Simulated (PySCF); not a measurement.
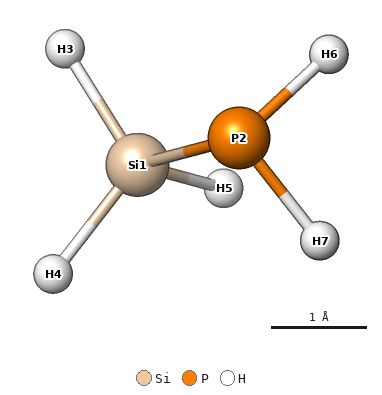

The structure (ball-and-stick view, seen at a tilt; atoms are numbered from 1 in the order of the input). Bond lengths as drawn: H–P 1.38 Å, H–Si 1.46 Å and P–Si 2.23 Å.

## Single-point calculation of SiPH5

System: SiPH5.
Method: CCSDT/STO-3G, RHF (PySCF 2.14.0).

The geometry comes from this level: GFN2-xTB.

The input (calc.py)
```python
from pyscf import gto, scf, cc

mol = gto.M(
    atom='''
Si  -0.640830  -0.361550  -0.395920
P    1.061310  -0.009120   1.007680
H   -1.825500  -0.602940   0.426340
H   -0.298920  -1.544330  -1.184630
H   -0.890510   0.768910  -1.293660
H    0.664680   1.260240   1.387120
H    1.929760   0.488790   0.053060
''',
    verbose=4,
    max_memory=1860,
    basis='sto-3g',
    charge=0,
)

mf = scf.RHF(mol)
mf.conv_tol = 1e-10
mf.kernel()
if not mf.converged:
    mf = mf.newton().run(mf.mo_coeff, mf.mo_occ)

mycc = cc.CCSDT(mf, frozen=10)
mycc.kernel()
e_tot = mycc.e_tot
print('Final energy', e_tot)
```

Launch command:
```bash
OMP_NUM_THREADS=1 python calc.py
```

What the program printed
```
PySCF version 2.14.0

[INPUT] num. atoms = 7
[INPUT] num. electrons = 34
[INPUT] charge = 0
[INPUT] spin (= nelec alpha-beta = 2S) = 0
[INPUT] symmetry False subgroup None
[INPUT] Mole.unit = angstrom
[INPUT] Symbol           X                Y                Z      unit          X                Y                Z       unit  Magmom
[INPUT]  1 Si    -0.640830000000  -0.361550000000  -0.395920000000 AA   -1.210993192405  -0.683230480336  -0.748180367238 Bohr   0.0
[INPUT]  2 P      1.061310000000  -0.009120000000   1.007680000000 AA    2.005585233262  -0.017234302256   1.904239221202 Bohr   0.0
[INPUT]  3 H     -1.825500000000  -0.602940000000   0.426340000000 AA   -3.449695040394  -1.139391469545   0.805665835947 Bohr   0.0
[INPUT]  4 H     -0.298920000000  -1.544330000000  -1.184630000000 AA   -0.564876933155  -2.918360745950  -2.238626258944 Bohr   0.0
[INPUT]  5 H     -0.890510000000   0.768910000000  -1.293660000000 AA   -1.682820011186   1.453029314439  -2.444663098305 Bohr   0.0
[INPUT]  6 H      0.664680000000   1.260240000000   1.387120000000 AA    1.256063160476   2.381508451222   2.621276901907 Bohr   0.0
[INPUT]  7 H      1.929760000000   0.488790000000   0.053060000000 AA    3.646717886141   0.923679232426   0.100268868169 Bohr   0.0

nuclear repulsion = 91.5029755101848
number of shells = 15
number of NR pGTOs = 69
number of NR cGTOs = 23
basis = sto-3g
ecp = {}

******** <class 'pyscf.scf.hf.RHF'> ********
method = RHF
initial guess = minao
damping factor = 0
level_shift factor = 0
DIIS = <class 'pyscf.scf.diis.CDIIS'>
diis_start_cycle = 1
diis_space = 8
diis_damp = 0
SCF conv_tol = 1e-10
SCF conv_tol_grad = None
SCF max_cycles = 50
direct_scf = True
direct_scf_tol = 1e-13
Set gradient conv threshold to 1e-05
Initial guess from minao.
init E= -624.799873490637
  HOMO = -0.240329185375441  LUMO = 0.277484050954622  gap/eV = 14.09042
cycle= 1 E= -625.411704253063  delta_E= -0.612  |g|= 0.156  |ddm|=  2.7
  HOMO = -0.24001042230747  LUMO = 0.412541731104051  gap/eV = 17.75685
cycle= 2 E= -625.423917635719  delta_E= -0.0122  |g|= 0.032  |ddm|= 0.321
  HOMO = -0.267528396989496  LUMO = 0.404249871748979  gap/eV = 18.28002
cycle= 3 E= -625.424405699479  delta_E= -0.000488  |g|= 0.00772  |ddm|= 0.0707
  HOMO = -0.267230737731283  LUMO = 0.404966705699003  gap/eV = 18.29142
cycle= 4 E= -625.424448915311  delta_E= -4.32e-05  |g|= 0.000951  |ddm|= 0.0258
  HOMO = -0.267081724011838  LUMO = 0.405347492705181  gap/eV = 18.29773
cycle= 5 E= -625.424449676421  delta_E= -7.61e-07  |g|= 0.000196  |ddm|= 0.00383
  HOMO = -0.267155028521032  LUMO = 0.405309343200484  gap/eV = 18.29869
cycle= 6 E= -625.424449709652  delta_E= -3.32e-08  |g|= 1.83e-05  |ddm|= 0.000894
  HOMO = -0.267156994377349  LUMO = 0.405312380224237  gap/eV = 18.29882
cycle= 7 E= -625.424449709954  delta_E= -3.01e-10  |g|= 3.81e-06  |ddm|= 7.18e-05
  HOMO = -0.267156451136439  LUMO = 0.405312299401187  gap/eV = 18.29881
cycle= 8 E= -625.424449709967  delta_E= -1.3e-11  |g|= 3.92e-07  |ddm|= 1.55e-05
  HOMO = -0.267156504110552  LUMO = 0.405312322368386  gap/eV = 18.29881
Extra cycle  E= -625.424449709967  delta_E= -4.55e-13  |g|= 1.33e-07  |ddm|= 1.03e-06
converged SCF energy = -625.424449709967

******** <class 'pyscf.cc.rccsdt.RCCSDT'> ********
RCCSDT nocc = 7, nmo = 13
Allocating only the i<=j<=k part of the T3 amplitude in memory
frozen orbitals 10
max_cycle = 50
conv_tol = 1e-07
conv_tol_normt = 1e-06
diis with the T3 amplitude
diis_space = 6
diis_start_cycle = 0
diis_start_energy_diff = 1e+09
einsum_backend: numpy
_make_eris_incore_RCCSDT
blksize  7    blksize_oovv  4    blksize_oooo  4    blksize_vvvv  1

WARN: A large `blksize` is being used, which may cause large memory consumption
      for storing contraction intermediates. If memory is sufficient, consider using
      `pyscf.cc.rccsdt_highm.RCCSDT` instead.

Approximate memory usage estimate
    T3 memory                 142 KB
    R3 memory                 142 KB
    Symmetrized T3 memory    94.5 KB
    ERIs memory               223 KB
    T1-ERIs memory            223 KB
    Intermediates memory      223 KB
    Block workspace           297 KB
    T3 einsum buffer          297 KB
Init t2, MP2 energy = -625.500540871612  E_corr(MP2) -0.076091161645
Init E_corr(RCCSDT) = -0.076091161644514
cycle =  1  E_corr(RCCSDT) = -0.098675854238  dE = -2.258469259396e-02  norm(d tamps) = 6.38686081e-02
cycle =  2  E_corr(RCCSDT) = -0.106674671320  dE = -7.998817081309e-03  norm(d tamps) = 2.43181456e-02
cycle =  3  E_corr(RCCSDT) = -0.111624727377  dE = -4.950056056948e-03  norm(d tamps) = 9.98562687e-03
cycle =  4  E_corr(RCCSDT) = -0.111740713771  dE = -1.159863939953e-04  norm(d tamps) = 1.33386135e-03
cycle =  5  E_corr(RCCSDT) = -0.111738526178  dE =  2.187593132072e-06  norm(d tamps) = 5.21164571e-04
cycle =  6  E_corr(RCCSDT) = -0.111734412863  dE =  4.113314459431e-06  norm(d tamps) = 9.18596083e-05
cycle =  7  E_corr(RCCSDT) = -0.111733648610  dE =  7.642536185293e-07  norm(d tamps) = 2.88974675e-05
cycle =  8  E_corr(RCCSDT) = -0.111733526613  dE =  1.219963906840e-07  norm(d tamps) = 9.28424001e-06
cycle =  9  E_corr(RCCSDT) = -0.111733629371  dE = -1.027583053648e-07  norm(d tamps) = 3.16559051e-06
cycle = 10  E_corr(RCCSDT) = -0.111733634364  dE = -4.992755681110e-09  norm(d tamps) = 7.26813477e-07
RCCSDT converged
E(RCCSDT) = -625.5361833443316   E_corr = -0.1117336343641875
E_corr(same-spin) = -0.00222118637281329
E_corr(oppo-spin) = -0.109512447991374
Final energy -625.5361833443316
```

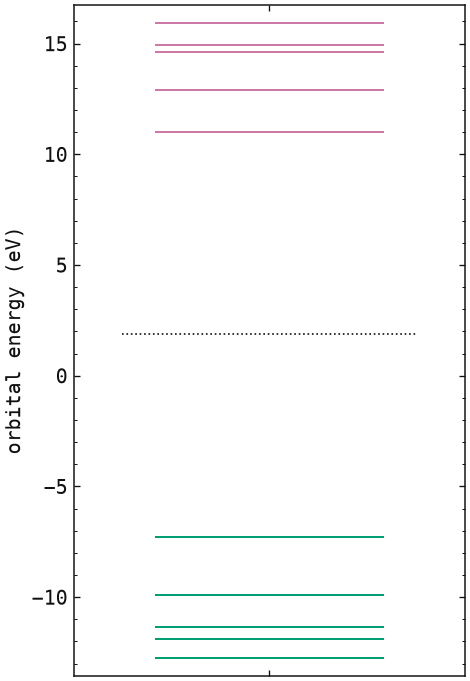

Orbital energies near the frontier (SCF reference); the dotted line parts filled from empty levels, and levels within 0.02 eV of each other stand side by side. Highest filled −7.27 eV, lowest empty 11.03 eV, 18.30 eV apart.

Summary

| quantity | value |
| --- | --- |
| outcome | converged |
| total energy | −625.536183 hartree |
| SCF energy | −625.424450 hartree |
| correlation energy | −0.111734 hartree |
| basis functions | 23 |
| T1 diagnostic | 0.005 |
| HOMO of the SCF reference | −7.27 eV |
| LUMO of the SCF reference | 11.03 eV |
| hardware | 1 thread of AMD EPYC (Zen 4), 16 GiB of memory available, shared host |
| wall time | 0.76 s |
| peak memory | 0.11 GiB |
